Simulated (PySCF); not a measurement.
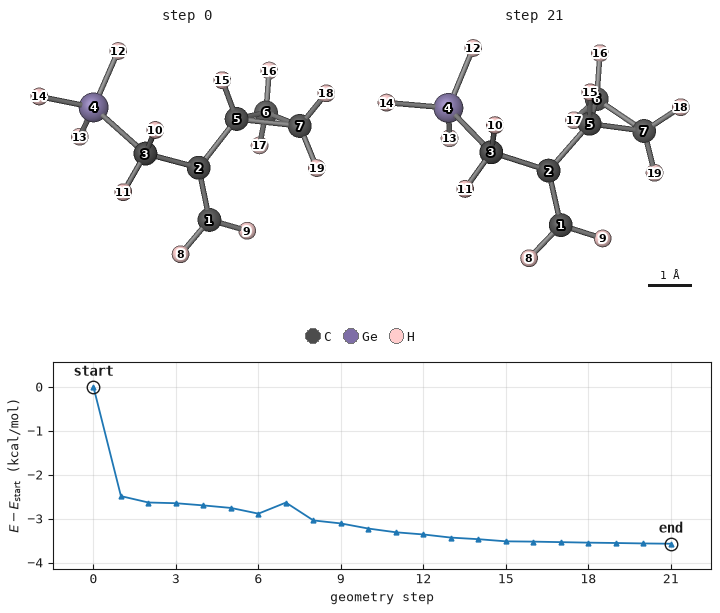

First and last geometry of a relaxation of C$_{6}$H$_{12}$Ge, with the history of the run. The picture is a ball-and-stick view, seen at a tilt.

The start comes from GFN2-xTB.

The calculation used PBE0-D3(BJ)/def2-SVP geometry optimisation, gas phase (PySCF). 

What do the curves and the structures tell?

It converged. After 21 geometry steps the energy has fallen by 3.57 kcal/mol. H17 moves most after the best rigid fit: 0.98 Å. By element the largest moves are H 0.98 Å, C 0.53 Å, Ge 0.33 Å. Near-neighbour distances that change, for instance: Ge4–H13 1.493 → 1.540 Å, Ge4–H12 1.496 → 1.540 Å, C1–H8 1.077 → 1.093 Å, C1–C2 1.327 → 1.340 Å. Bond angles that change, for instance: Ge4–C3–H10 108.5° → 106.2°, C2–C3–Ge4 111.6° → 113.8°. Among other motions, torsion angles change about C2–C5 by about 40°. The run took of the order of 14 core-minutes on a shared host.
